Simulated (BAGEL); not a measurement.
# HF/3-21G (density fitting with qzvpp-jkfit) run of C2H6BCl (SMILES CB(C)Cl)

What is the vertical singlet–triplet gap of C2H6BCl at HF/3-21G (density fitting with qzvpp-jkfit)? 

The results are computed with BAGEL 1.2.2.

8 further runs of the same task are left out: 7 that didn't finish, 1 set aside as unsound or not needed.

### Step 1. The structure to begin with

C2H6BCl: 10 atoms, total charge 0, spin state singlet. As SMILES, `CB(C)Cl`. The coordinates come from a GFN2-xTB relaxation.

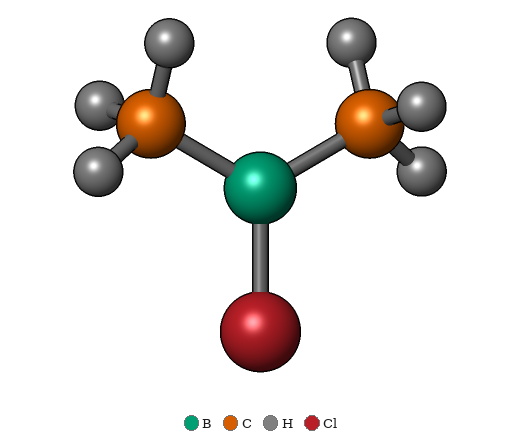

Viewed from a chosen angle; boron teal, carbon orange, hydrogen grey, chlorine red.

### Step 2. A single-point energy at HF/3-21G (density fitting with qzvpp-jkfit)

calc.json

```json
{ "bagel" : [

{
  "title" : "molecule",
  "basis" : "3-21g",
  "df_basis" : "qzvpp-jkfit",
  "angstrom" : true,
  "geometry" : [
    { "atom" : "B", "xyz" : [   -0.284400,   -0.486280,   -0.000370 ] },
    { "atom" : "C", "xyz" : [    1.294970,   -0.519800,   -0.005380 ] },
    { "atom" : "H", "xyz" : [    1.658200,   -0.498920,    1.023510 ] },
    { "atom" : "H", "xyz" : [    1.729820,    0.346200,   -0.499850 ] },
    { "atom" : "H", "xyz" : [    1.705840,   -1.418800,   -0.459920 ] },
    { "atom" : "C", "xyz" : [   -1.088770,    0.873780,    0.005240 ] },
    { "atom" : "H", "xyz" : [   -1.233880,    1.209980,   -1.022630 ] },
    { "atom" : "H", "xyz" : [   -0.553640,    1.671690,    0.515280 ] },
    { "atom" : "H", "xyz" : [   -2.079770,    0.787690,    0.445400 ] },
    { "atom" : "Cl", "xyz" : [   -1.148370,   -1.965540,   -0.001280 ] }
  ]
},
{
  "title" : "hf"
},
{
  "title" : "print",
  "file" : "orbitals.molden",
  "orbitals" : true
}

]}
```

The run is started by

```sh
BAGEL_NUM_THREADS=1 BAGEL calc.json > calc.out
```

The program printed:

```text
* using 1 threads per process

  ===============================================================
  ===============================================================

  *** Geometry ***

  { "atom" : "B", "xyz" : [     -0.537438,     -0.918936,     -0.000699 ] },
  { "atom" : "C", "xyz" : [      2.447139,     -0.982280,     -0.010167 ] },
  { "atom" : "H", "xyz" : [      3.133544,     -0.942822,      1.934154 ] },
  { "atom" : "H", "xyz" : [      3.268886,      0.654223,     -0.944580 ] },
  { "atom" : "H", "xyz" : [      3.223570,     -2.681143,     -0.869123 ] },
  { "atom" : "C", "xyz" : [     -2.057477,      1.651205,      0.009902 ] },
  { "atom" : "H", "xyz" : [     -2.331695,      2.286531,     -1.932491 ] },
  { "atom" : "H", "xyz" : [     -1.046228,      3.159036,      0.973738 ] },
  { "atom" : "H", "xyz" : [     -3.930196,      1.488518,      0.841684 ] },
  { "atom" : "Cl", "xyz" : [     -2.170105,     -3.714332,     -0.002419 ] },

  Number of auxiliary basis functions:      461

  Since a DF basis is specified, we compute 2- and 3-index integrals:
    o Being stored without compression. Storage requirement is 0.010 GB

  Number of basis functions:       52
  Number of electrons      :       40

    * METHOD: MOLECULE                             0.13

  *** RHF ***

  === Nuclear Repulsion ===
   141.2552988514

      * DIIS with orbital gradients will be used.

  === RHF iteration (3-21g) ===
      0       -560.61197165          0.01793121           0.03
      1       -560.68591837          0.00506374           0.02
      2       -560.69249650          0.00127732           0.02
      3       -560.69302794          0.00013659           0.02
      4       -560.69303714          0.00004711           0.02
      5       -560.69303820          0.00000710           0.02
      6       -560.69303822          0.00000186           0.02
      7       -560.69303822          0.00000037           0.02
      8       -560.69303822          0.00000015           0.02
      9       -560.69303822          0.00000006           0.02
     10       -560.69303822          0.00000001           0.02
     11       -560.69303822          0.00000000           0.02
    * SCF iteration converged.

    * Permanent dipole moment:
           (   -0.423871,    -0.723432,    -0.000942) a.u.

    * METHOD: HF                                   0.38

    * METHOD: PRINT                                0.00

  ===============================================================
```

Wall time 0.68 s (1 thread of Arm Neoverse V2, shared host).

### Step 3. The triplet, same level

calc.json

```json
{ "bagel": [

{
  "title": "molecule",
  "basis": "3-21g",
  "df_basis": "qzvpp-jkfit",
  "angstrom": true,
  "geometry": [
    { "atom": "B", "xyz": [   -0.284400,   -0.486280,   -0.000370 ] },
    { "atom": "C", "xyz": [    1.294970,   -0.519800,   -0.005380 ] },
    { "atom": "H", "xyz": [    1.658200,   -0.498920,    1.023510 ] },
    { "atom": "H", "xyz": [    1.729820,    0.346200,   -0.499850 ] },
    { "atom": "H", "xyz": [    1.705840,   -1.418800,   -0.459920 ] },
    { "atom": "C", "xyz": [   -1.088770,    0.873780,    0.005240 ] },
    { "atom": "H", "xyz": [   -1.233880,    1.209980,   -1.022630 ] },
    { "atom": "H", "xyz": [   -0.553640,    1.671690,    0.515280 ] },
    { "atom": "H", "xyz": [   -2.079770,    0.787690,    0.445400 ] },
    { "atom": "Cl", "xyz": [   -1.148370,   -1.965540,   -0.001280 ] }
  ]
},
{ "title": "uhf", "nopen": 2 },
{ "title": "print", "file": "orbitals.molden", "orbitals": true }

]}
```

The run is started by

```sh
BAGEL_NUM_THREADS=1 BAGEL calc.json > calc.out
```

The program printed:

```text
* using 1 threads per process

  ===============================================================
  ===============================================================

  *** Geometry ***

  { "atom" : "B", "xyz" : [     -0.537438,     -0.918936,     -0.000699 ] },
  { "atom" : "C", "xyz" : [      2.447139,     -0.982280,     -0.010167 ] },
  { "atom" : "H", "xyz" : [      3.133544,     -0.942822,      1.934154 ] },
  { "atom" : "H", "xyz" : [      3.268886,      0.654223,     -0.944580 ] },
  { "atom" : "H", "xyz" : [      3.223570,     -2.681143,     -0.869123 ] },
  { "atom" : "C", "xyz" : [     -2.057477,      1.651205,      0.009902 ] },
  { "atom" : "H", "xyz" : [     -2.331695,      2.286531,     -1.932491 ] },
  { "atom" : "H", "xyz" : [     -1.046228,      3.159036,      0.973738 ] },
  { "atom" : "H", "xyz" : [     -3.930196,      1.488518,      0.841684 ] },
  { "atom" : "Cl", "xyz" : [     -2.170105,     -3.714332,     -0.002419 ] },

  Number of auxiliary basis functions:      461

  Since a DF basis is specified, we compute 2- and 3-index integrals:
    o Being stored without compression. Storage requirement is 0.010 GB

  Number of basis functions:       52
  Number of electrons      :       40

    * METHOD: MOLECULE                             0.13

  *** Open-shell HF ***

  === Nuclear Repulsion ===
   141.2552988514

      * DIIS with orbital gradients will be used.

  === UHF iteration (3-21g) ===
      0       -560.39800195          0.02817473           0.05
      1       -560.45635020          0.00653953           0.05
      2       -560.46120513          0.00245283           0.05
      3       -560.46183530          0.00069791           0.05
      4       -560.46199768          0.00022871           0.05
      5       -560.46201925          0.00010749           0.05
      6       -560.46203289          0.00009148           0.05
      7       -560.46204022          0.00007861           0.05
      8       -560.46205878          0.00004480           0.05
      9       -560.46206698          0.00002547           0.05
     10       -560.46206992          0.00001406           0.05
     11       -560.46207093          0.00000562           0.05
     12       -560.46207103          0.00000233           0.05
     13       -560.46207104          0.00000159           0.05
     14       -560.46207105          0.00000102           0.05
     15       -560.46207105          0.00000056           0.06
     16       -560.46207105          0.00000034           0.06
     17       -560.46207105          0.00000027           0.05
     18       -560.46207105          0.00000025           0.05
     19       -560.46207105          0.00000019           0.05
     20       -560.46207105          0.00000013           0.05
     21       -560.46207105          0.00000007           0.05
     22       -560.46207105          0.00000005           0.05
     23       -560.46207105          0.00000004           0.06
     24       -560.46207105          0.00000004           0.05
     25       -560.46207105          0.00000003           0.05
     26       -560.46207105          0.00000003           0.05
     27       -560.46207105          0.00000002           0.05
     28       -560.46207105          0.00000001           0.05
    * SCF iteration converged.

    * S^2 (UHF) is 2.0117

    * Permanent dipole moment:
           (   -0.349074,    -0.610211,    -0.000491) a.u.

    * METHOD: UHF                                  1.61

    * METHOD: PRINT                                0.00

  ===============================================================
```

It took 1.9 s on 1 thread of Arm Neoverse V2, shared host.

### Step 4. Outcome

At HF/3-21G (density fitting with qzvpp-jkfit):

| quantity | value |
| --- | --- |
| singlet: total energy | -560.69304 Eh |
| singlet: dipole moment | 2.13 D |
| singlet: HOMO energy | -11.55 eV |
| singlet: LUMO energy | 3.22 eV |
| singlet: HOMO–LUMO gap | 14.77 eV |
| triplet: total energy | -560.46207 Eh |
| triplet: dipole moment | 1.79 D |
| triplet: ⟨S²⟩ | 2.012 |
| vertical energy of the triplet above the singlet | 6.285 eV |

**Reading.** At this shape the triplet lies 6.28 eV (606 kJ/mol) above the singlet.
